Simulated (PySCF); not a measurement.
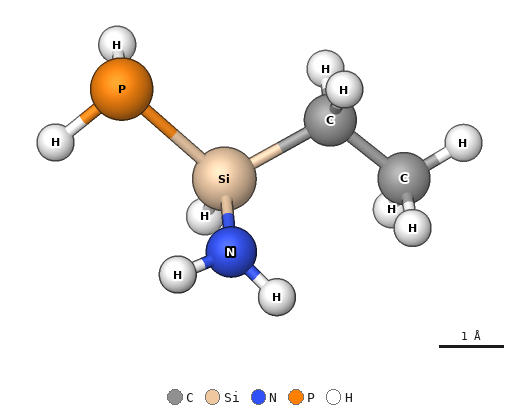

Figure 1. The structure (ball-and-stick view, seen at a tilt).

## NMR shielding calculation of C2H10NPSi

The run: NMR shielding calculation of C2H10NPSi, SMILES CC[Si@@H](N)P. Method and program: GIAO OLYP/pcSseg-0 NMR shielding, non-relativistic, gas phase (PySCF 2.14.0).

The geometry comes from this level: GFN2-xTB. Figures and captions count atoms from 1; the log counts them from 0 in places.

**Input file**
```
{"job": {"kind": "nmr", "xc": "OLYP", "basis": "pcSseg-0", "pop": false}, "charge": 0, "multiplicity": 1}
C     -2.115177    -0.179597     0.095525
C     -0.971760     0.692044    -0.404379
Si     0.737597    -0.054087    -0.029071
N      0.882806    -1.532746    -0.900155
P      2.347377     1.235105    -0.922279
H     -2.038633    -0.335867     1.169031
H     -2.093133    -1.152212    -0.389730
H     -3.079095     0.282075    -0.112139
H     -1.051042     1.679533     0.053033
H     -1.076700     0.840145    -1.480064
H      0.876567    -0.188616     1.439996
H      0.215703    -2.272460    -0.756706
H      1.794244    -1.913301    -1.095745
H      3.365125     0.651633    -0.191739
H      2.201708     2.256340    -0.003147
```

The first line tells a small driver script what to run in PySCF; the rest is the geometry in Å.

Hardware: 1 CPU thread, shared host.

Launched with:
```bash
OMP_NUM_THREADS=1 python <driver script> task.json out
```

**The program's output**
```
coarse grid: 12688 points
cycle   1  E = -766.5545403423  dE =  1.185e-01  |g| = 5.913e-01  |ddm| = 3.689e+00
cycle   2  E = -766.3790160131  dE =  1.755e-01  |g| = 1.021e+00  |ddm| = 2.521e+00
cycle   3  E = -766.6430091978  dE = -2.640e-01  |g| = 9.246e-02  |ddm| = 1.821e+00
cycle   4  E = -766.6450870541  dE = -2.078e-03  |g| = 4.530e-02  |ddm| = 2.245e-01
cycle   5  E = -766.6455775447  dE = -4.905e-04  |g| = 7.340e-03  |ddm| = 6.118e-02
cycle   6  E = -766.6455952618  dE = -1.772e-05  |g| = 2.603e-03  |ddm| = 1.790e-02
cycle   7  E = -766.6455971360  dE = -1.874e-06  |g| = 5.706e-04  |ddm| = 5.284e-03
final grid: 110984 points
cycle   8  E = -766.7207186216  dE = -3.324e-05  |g| = 6.020e-03  |ddm| = 3.581e-02
cycle   9  E = -766.7207072639  dE =  1.136e-05  |g| = 8.302e-03  |ddm| = 2.586e-02
cycle  10  E = -766.7207291299  dE = -2.187e-05  |g| = 6.355e-04  |ddm| = 1.654e-02
cycle  11  E = -766.7207292313  dE = -1.014e-07  |g| = 2.351e-04  |ddm| = 1.220e-03
cycle  12  E = -766.7207292473  dE = -1.598e-08  |g| = 4.013e-05  |ddm| = 4.637e-04
cycle  13  E = -766.7207292479  dE = -6.121e-10  |g| = 6.723e-06  |ddm| = 1.030e-04
```

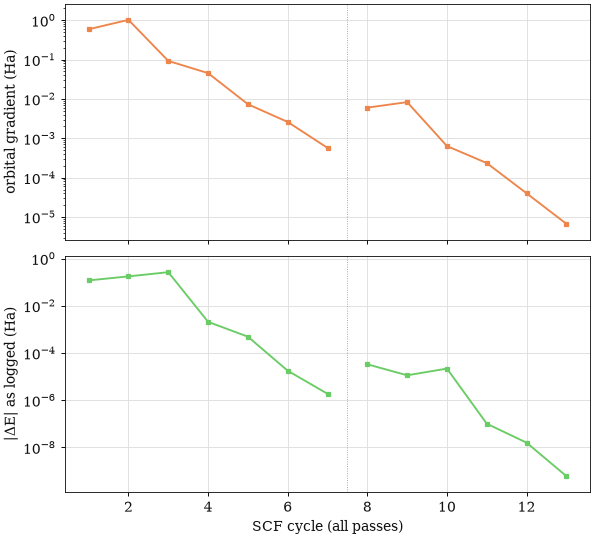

Figure 2. Convergence of the self-consistent field: orbital gradient and size of the energy change against the SCF cycle. The dotted line marks the change from a coarse to the final integration grid. The first 7 cycles use a coarse grid, the final grid takes over at cycle 8, and the field converges after 13 cycles in all.

```
converged SCF energy = -766.7207292479

GIAO shielding tensors (ppm)
atom      isotropic    diamagn.    paramagn.     s11        s22        s33       span
  0 C      177.165     246.636     -69.472    167.461    174.387    189.647     22.186
  1 C      177.844     255.496     -77.652    170.714    179.165    183.652     12.938
  2 Si     357.120     878.129    -521.009    317.059    353.235    401.067     84.008
  3 N      264.250     322.287     -58.037    233.296    255.355    304.098     70.802
  4 P      642.506     966.251    -323.744    577.772    641.127    708.621    130.849
  5 H       32.308      29.750       2.558     28.035     30.464     38.424     10.389
  6 H       32.201      30.118       2.083     27.101     32.005     37.497     10.396
  7 H       31.668      29.674       1.994     26.397     29.129     39.478     13.081
  8 H       32.762      32.978      -0.217     27.022     32.505     38.758     11.736
  9 H       32.348      32.674      -0.326     27.264     31.871     37.910     10.646
 10 H       27.203      29.103      -1.900     23.835     24.395     33.380      9.544
 11 H       33.921      31.724       2.197     24.823     30.991     45.949     21.126
 12 H       34.183      31.664       2.519     25.729     31.243     45.578     19.850
 13 H       32.560      31.580       0.980     26.921     29.838     40.920     13.999
 14 H       32.706      31.171       1.535     27.070     29.755     41.294     14.225
```

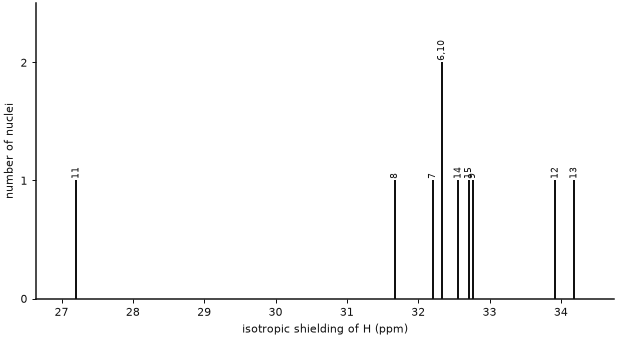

Figure 3. Isotropic shieldings of the hydrogen nuclei in this fixed geometry, labelled by atom number; shielding grows to the right, so chemical shift grows to the left. The least shielded is H11 (27.2 ppm), the most shielded H13 (34.2 ppm).

**Key numbers**

- outcome: converged
- total energy: −766.720729 hartree
- HOMO: −5.35 eV
- LUMO: 0.14 eV
- dipole moment: 2.25 D
- isotropic shielding, C: 177.2 to 177.8 ppm
- isotropic shielding, Si: 357.1 ppm
- isotropic shielding, N: 264.2 ppm
- isotropic shielding, P: 642.5 ppm
- isotropic shielding, H: 27.2 to 34.2 ppm
- wall time: 7.5 s
- peak memory: 0.67 GiB

Settings noted for this run: OLYP/pcSseg-0.

Hardware: one thread of Arm Neoverse V1. The machine was shared with other jobs.
